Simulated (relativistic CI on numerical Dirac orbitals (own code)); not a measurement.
```
atom Mo  Z=42  charge=4  electrons=38
nucleus A=98  rms_radius_fm=4.4091
hamiltonian dirac-coulomb  breit=on  qed=on  c_scale=1
orbitals kli  potential=per-configuration
slater_scale 0.9
correlation none
mixing on
configurations
  [Kr] 4d2
  [He] 2s2 2p5 3s2 3p6 3d10 4s2 4p6 4d3
end
absorption L2,3 T=300 lorentz=1.6 gauss=0.5
crystal_field Td 10Dq=-11350
```

Multiplet model: relativistic Dirac–Coulomb–Breit theory, one configuration a step, Slater integrals scaled by 0.9, 300 K, Voigt broadening (Lorentzian 1.6 eV, Gaussian 0.5 eV full widths), computed with a radial Dirac CI code. Dichroism is for the ground state at zero temperature, magnetised by an exchange field of 10 meV on Sz.

The L₂,₃ X-ray absorption spectrum that results, with the strongest transitions as sticks:

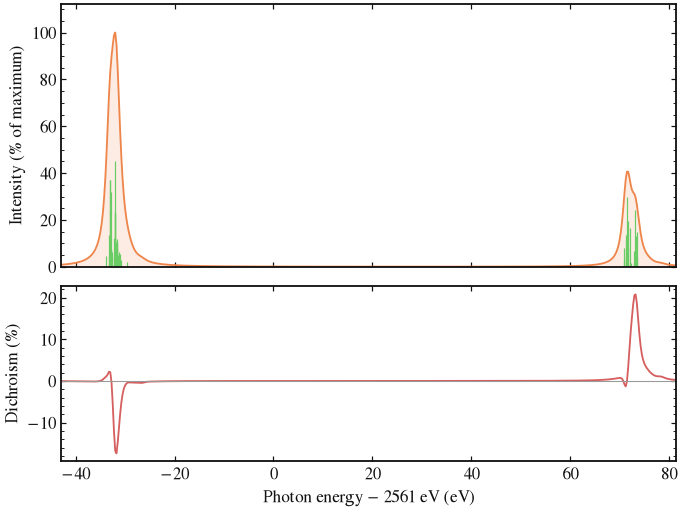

The main maxima lie at 2528.9 eV (100) and 2632.6 eV (41), heights in % of the largest; the centroid is at 2560.6 eV. The lower edge holds 0.70 of the intensity (branching ratio, edges parted at 2584 eV), and the core spin-orbit splitting of the orbitals is 109 eV. The ground state has S = 1.00. The circular dichroism (Δm = −1 less Δm = +1) is largest at 2634.2 eV, 21 % of the isotropic maximum; its integrals over the lower and upper edge are −0.015 and 0.032 of the sum over the three polarisations. The magnetised ground state has ⟨Lz⟩ = 0.31 and ⟨Sz⟩ = −0.99.

Caveat: free-ion energies, so absolute edge positions are off by a few eV from solids.
